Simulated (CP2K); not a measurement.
# C2H2F2N (SMILES [H]/N=C/[C](F)F): a chain of runs

Aim: a structure relaxation (GFN2-xTB), then vibrational wavenumbers of C2H2F2N. 

The calculation is run with CP2K 2026.2.

## 1. The molecule

C2H2F2N: 7 atoms, total charge 0, spin state doublet. SMILES: `[H]/N=C/[C](F)F`. The shape is that of a GFN2-xTB optimisation. This is one conformer, not always the lowest. The run starts from this shape.

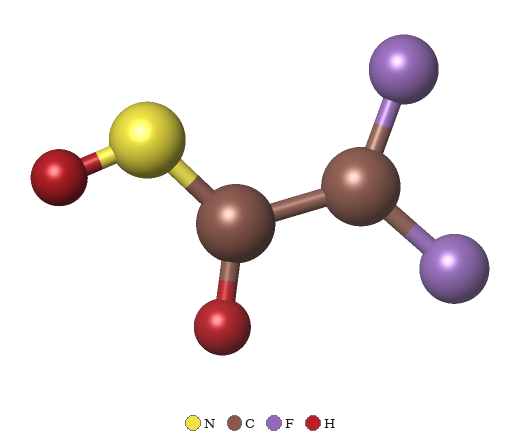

Viewed from a chosen angle; nitrogen yellow, carbon brown, fluorine purple, hydrogen red.

## 2. A geometry optimisation at GFN2-xTB (run 1)

File calc.inp:

```
&GLOBAL
    PROJECT calc
    RUN_TYPE GEO_OPT
    PRINT_LEVEL LOW
&END GLOBAL
&MOTION
    &GEO_OPT
        OPTIMIZER LBFGS
        MAX_ITER 100
        MAX_FORCE 1.0E-04
        RMS_FORCE 6.7E-05
    &END GEO_OPT
    &PRINT
        &TRAJECTORY
            &EACH
                GEO_OPT 1
            &END EACH
        &END TRAJECTORY
        &FORCES ON
            &EACH
                GEO_OPT 1
            &END EACH
        &END FORCES
        &RESTART OFF
        &END RESTART
        &RESTART_HISTORY OFF
        &END RESTART_HISTORY
    &END PRINT
&END MOTION
&FORCE_EVAL
    METHOD QS
    &DFT
        CHARGE 0
        MULTIPLICITY 2
        LSD T
        &QS
            METHOD XTB
            EPS_DEFAULT 1.0E-10
            &XTB
                GFN_TYPE TBLITE
                &TBLITE
                    METHOD GFN2
                &END TBLITE
                CHECK_ATOMIC_CHARGES F
            &END XTB
        &END QS
        &POISSON
            PERIODIC NONE
            POISSON_SOLVER ANALYTIC
        &END POISSON
        &SCF
            SCF_GUESS ATOMIC
            EPS_SCF 1.0E-07
            MAX_SCF 150
            ADDED_MOS 2
            &DIAGONALIZATION
                ALGORITHM STANDARD
            &END DIAGONALIZATION
            &MIXING
                METHOD DIRECT_P_MIXING
                ALPHA 0.4
            &END MIXING
            &SMEAR ON
                METHOD FERMI_DIRAC
                ELECTRONIC_TEMPERATURE [K] 300
            &END SMEAR
        &END SCF
        &PRINT
            &MOMENTS
                PERIODIC F
                REFERENCE COM
                MAX_MOMENT 1
            &END MOMENTS
            &MULLIKEN OFF
            &END MULLIKEN
            &HIRSHFELD OFF
            &END HIRSHFELD
        &END PRINT
    &END DFT
    &SUBSYS
        &CELL
            ABC [angstrom] 11.3 10.3 11
            PERIODIC NONE
        &END CELL
        &COORD
            N     -0.416160     0.813060     1.114340
            C     -0.426630     0.089510     0.042580
            C      0.749900    -0.426170    -0.474670
            F      0.785550    -1.171130    -1.567520
            F      1.955290    -0.261720     0.020200
            H     -1.332810     1.136330     1.405580
            H     -1.315150    -0.179870    -0.540520
        &END COORD
        &TOPOLOGY
            &CENTER_COORDINATES
            &END CENTER_COORDINATES
        &END TOPOLOGY
    &END SUBSYS
&END FORCE_EVAL
```

Run with:

```bash
OMP_NUM_THREADS=1 cp2k.psmp calc.inp > calc.out
```

The log of the run:

```text
CP2K| version string:                                       CP2K version 2026.2
[...]
 GLOBAL| Method name                                                        CP2K
[...]
 GLOBAL| Run type                                                        GEO_OPT
[...]
                             - Atoms:                                          7
[...]
                             - Spherical basis functions:                     22
[...]
 Number of electrons:                                                         15
[...]
  *** SCF run converged in    19 steps ***
[...]
 ENERGY| Total FORCE_EVAL ( QS ) energy [hartree]            -17.593518836742682
[...]
 OPT| Step number                                                              1
[...]
 OPT| Total energy [hartree]                                      -17.5935275809
[...]
 OPT| Step number                                                              5
[...]
 OPT| Total energy [hartree]                                      -17.5935283294
[...]
 OPT| Step number                                                              6
[...]
 OPT| Total energy [hartree]                                      -17.5935283943
[...]
 ***                    GEOMETRY OPTIMIZATION COMPLETED                      ***
[...]
  *** SCF run converged in     2 steps ***
[...]
  Fermi energy:                                                -0.38444315989644
[...]
 TB_DIPOLE| Moment [Debye]         -1.57020114       0.16849363      -0.07757427
 TB_DIPOLE| Derivative [a.u.]       0.00000000       0.00000000       0.00000000
 ENERGY| Total FORCE_EVAL ( QS ) energy [hartree]            -17.593528394333021
[...]
```

Run time: 1.1 s. Hardware: 1 thread of Arm Neoverse N1, shared host; peak memory 0.14 GiB.

Step by step:

```csv
step,energy from the first frame kept (eV),largest force (eV/Å)
1,0.0000,0.0232
2,0.0000,0.0098
3,0.0000,0.0070
4,0.0000,0.0066
5,0.0000,0.0121
6,0.0000,0.0027
7,0.0000,0.0027
```

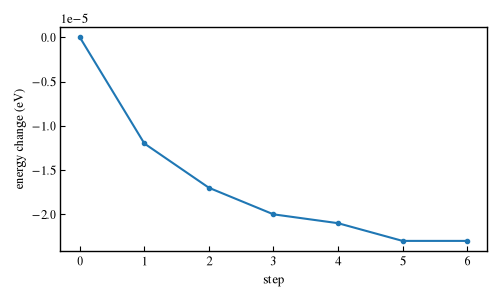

Energy along the run.

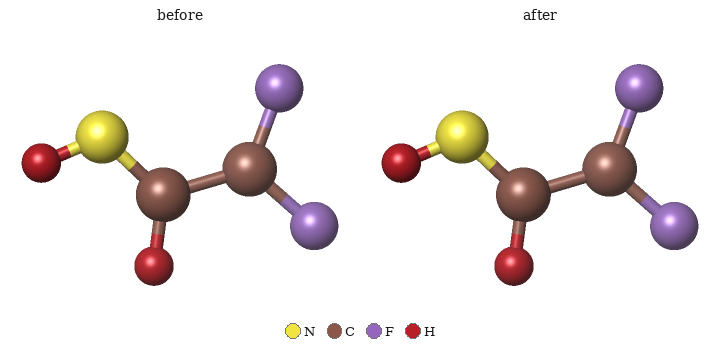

Before and after, at one scale.

After the run. Bond lengths: N1–C2 1.296 Å, C2–C3 1.382 Å, C3–F4 1.324 Å, C3–F5 1.314 Å, N1–H6 1.015 Å, C2–H7 1.096 Å. Angles: N1–C2–C3 120.7°, C2–C3–F4 122.7°, C2–C3–F5 126.3°, F4–C3–F5 110.9°, N1–C2–H7 125.6°, C3–C2–H7 113.7°, C2–N1–H6 114.1°.

## 3. The harmonic vibrations at GFN2-xTB (run 2)

File calc.py:

```python
import numpy as np
from ase import Atoms
from ase.calculators.cp2k import CP2K
from ase.vibrations import Vibrations
from ase.thermochemistry import IdealGasThermo

atoms = Atoms(['N', 'C', 'C', 'F', 'F', 'H', 'H'],
              positions=[(4.923014, 5.980303, 6.695991),
                         (4.913151, 5.255596, 5.622060),
                         (6.088168, 4.741472, 5.106340),
                         (6.123906, 3.996047, 4.012834),
                         (7.293848, 4.906335, 5.602064),
                         (4.005668, 6.304390, 6.986601),
                         (4.023555, 4.987668, 5.040890)])
atoms.set_cell([11.3, 10.3, 11.0])
atoms.center()
cp2k_input = """
&FORCE_EVAL
  METHOD Quickstep
  &DFT
    MULTIPLICITY 2
    UNRESTRICTED_KOHN_SHAM T
    &QS
      METHOD XTB
      EPS_DEFAULT 1.0E-10
      &XTB
        GFN_TYPE TBLITE
        &TBLITE
          METHOD GFN2
        &END TBLITE
        CHECK_ATOMIC_CHARGES F
      &END XTB
    &END QS
    # cluster boundary conditions
    &POISSON
      PERIODIC NONE
      POISSON_SOLVER ANALYTIC
    &END POISSON
    # self-consistent field
    &SCF
      SCF_GUESS ATOMIC
      EPS_SCF 1.0E-08
      MAX_SCF 150
      ADDED_MOS 2
      &DIAGONALIZATION
        ALGORITHM STANDARD
      &END DIAGONALIZATION
      &MIXING
        METHOD DIRECT_P_MIXING
        ALPHA 0.4
      &END MIXING
      &SMEAR ON
        METHOD FERMI_DIRAC
        ELECTRONIC_TEMPERATURE [K] 300
      &END SMEAR
    &END SCF
    # extra output
    &PRINT
      &MOMENTS
        PERIODIC F
        REFERENCE COM
        MAX_MOMENT 1
      &END MOMENTS
      &MULLIKEN OFF
      &END MULLIKEN
      &HIRSHFELD OFF
      &END HIRSHFELD
    &END PRINT
  &END DFT
  &SUBSYS
  &END SUBSYS
&END FORCE_EVAL
"""
calc = CP2K(command="cp2k.psmp -s", label="gas", inp=cp2k_input, basis_set=None, basis_set_file=None, potential_file=None, pseudo_potential=None, xc=None, cutoff=None, max_scf=None, charge=None, uks=False,
            force_eval_method=None, print_level="LOW", poisson_solver=None, stress_tensor=False)
atoms.calc = calc
energy = atoms.get_potential_energy()
print(f"energy {energy:.6f} eV")
vib = Vibrations(atoms, delta=0.005)
vib.run()
vib.summary()
modes = vib.get_energies()[-15:]
thermo = IdealGasThermo(vib_energies=modes, potentialenergy=energy, atoms=atoms, geometry="nonlinear", symmetrynumber=1, spin=0.5, ignore_imag_modes=True)
thermo.get_gibbs_energy(temperature=200, pressure=101325.0)
```

Run with:

```bash
OMP_NUM_THREADS=1 python calc.py
```

The log of the run:

```text
energy -478.744255 eV
---------------------
  #    meV     cm^-1
---------------------
  0    0.5i      3.9i
  1    0.0i      0.1i
  2    0.0i      0.0i
  3    0.0       0.2
  4    0.3       2.3
  5    0.4       3.3
  6   26.3     212.3
  7   27.9     224.7
  8   41.5     334.8
  9   54.5     439.5
 10   71.1     573.1
 11   80.6     649.9
 12  104.8     845.0
 13  114.4     922.8
 14  141.9    1144.8
 15  153.0    1233.9
 16  162.8    1313.5
 17  175.6    1416.5
 18  187.7    1514.2
 19  357.5    2883.0
 20  418.4    3374.4
---------------------
Zero-point energy: 1.059 eV
Enthalpy components at T = 200.00 K:
===============================
Enthalpy components at T = 200.00 K:
===============================
E_pot               -478.744 eV
E_ZPE                  1.059 eV
Cv_trans (0->T)        0.026 eV
Cv_rot (0->T)          0.026 eV
Cv_vib (0->T)          0.023 eV
-------------------------------
U                   -477.610 eV
===============================
(C_v -> C_p)           0.017 eV
-------------------------------
H                   -477.593 eV
===============================

Entropy components at T = 200.00 K and P = 101325.0 Pa:
=================================================
{"":15s}{"S":13s}     {"T*S:13s}
S_trans (1 bar)    0.0016054 eV/K        0.321 eV
S_rot              0.0010470 eV/K        0.209 eV
S_elec             0.0000597 eV/K        0.012 eV
S_vib              0.0001702 eV/K        0.034 eV
S (1 bar -> P)    -0.0000011 eV/K       -0.000 eV
-------------------------------------------------
S                  0.0028813 eV/K        0.576 eV
=================================================

Free energy components at T = 200.00 K and P = 101325.0 Pa:
=======================
    H       -477.593 eV
 -T*S         -0.576 eV
-----------------------
    G       -478.169 eV
=======================
```

gas.out:

```text
CP2K| version string:                                       CP2K version 2026.2
 CP2K| Input file name                                                   gas.inp

[... 128 lines left out ...]
  Total energy:                                               -17.59352839437758
[... 56 lines left out ...]
  Total energy (extrapolated to T->0):                        -17.59350874477530
[... 58 lines left out ...]
 TB_DIPOLE| Dipole type                                             non-periodic
[... 57 lines left out ...]
 TB_DIPOLE| Ref. Point [Bohr]      11.23839326       9.30474358      10.10855454
[... 57 lines left out ...]
 TB_DIPOLE| Moment [a.u.]          -0.61790420       0.06284292      -0.03163612
[... 57 lines left out ...]
 TB_DIPOLE| Moment [Debye]         -1.57032801       0.17157882      -0.06616507
[... 58 lines left out ...]
 TB_DIPOLE| Derivative [a.u.]       0.00000000       0.00000000       0.00000000
[... 11 lines left out ...]
 Spin 2

 Number of electrons:                                                         14
 Number of occupied orbitals:                                                 15
 Number of molecular orbitals:                                                16

 Number of orbital functions:                                                 22
 Number of independent orbital functions:                                     22

 SCF WAVEFUNCTION OPTIMIZATION

  Step     Update method      Time    Convergence         Total energy    Change
  ------------------------------------------------------------------------------
     1 TBLite/Diag 0.40E+00    0.0     0.00977858       -17.5934988843 -1.76E+01
     2 TBLite/Diag 0.40E+00    0.0     0.00121797       -17.5935016978 -2.81E-06
     3 TBLite/Diag 0.40E+00    0.0     0.00109039       -17.5935019997 -3.02E-07
     4 TBLite/Diag 0.40E+00    0.0     0.00041495       -17.5935029390 -9.39E-07
     5 TBLite/Diag 0.40E+00    0.0     0.00019017       -17.5935029513 -1.23E-08
     6 TBLite/Diag 0.40E+00    0.0     0.0
```

Run time: 5.7 s. Hardware: 1 thread of Arm Neoverse N1, shared host; peak memory 0.14 GiB.

## 4. Outcome

| quantity | value |
| --- | --- |
| run 1, GFN2-xTB: total energy at the end | -17.59353 Eh |
| run 1, GFN2-xTB: dipole moment (from atomic charges alone) | 1.58 D |
| run 2, GFN2-xTB: lowest harmonic wavenumber | 212 cm⁻¹ |
| run 2, GFN2-xTB: highest harmonic wavenumber | 3374 cm⁻¹ |
| run 2, GFN2-xTB: zero-point energy | 102.2 kJ/mol |
| run 2, GFN2-xTB: ideal-gas entropy at 200 K (symmetry number 1 as used) | 66.4 cal/(mol K) |

What this shows: The dipole (run 1, GFN2-xTB) comes from point charges on the atoms alone, without atomic dipoles, so it is partial. The optimisation (run 1, GFN2-xTB) took 6 steps and changed the energy by -0.000 eV. All 15 modes (run 2, GFN2-xTB) are real, so the shape is a minimum at this level.
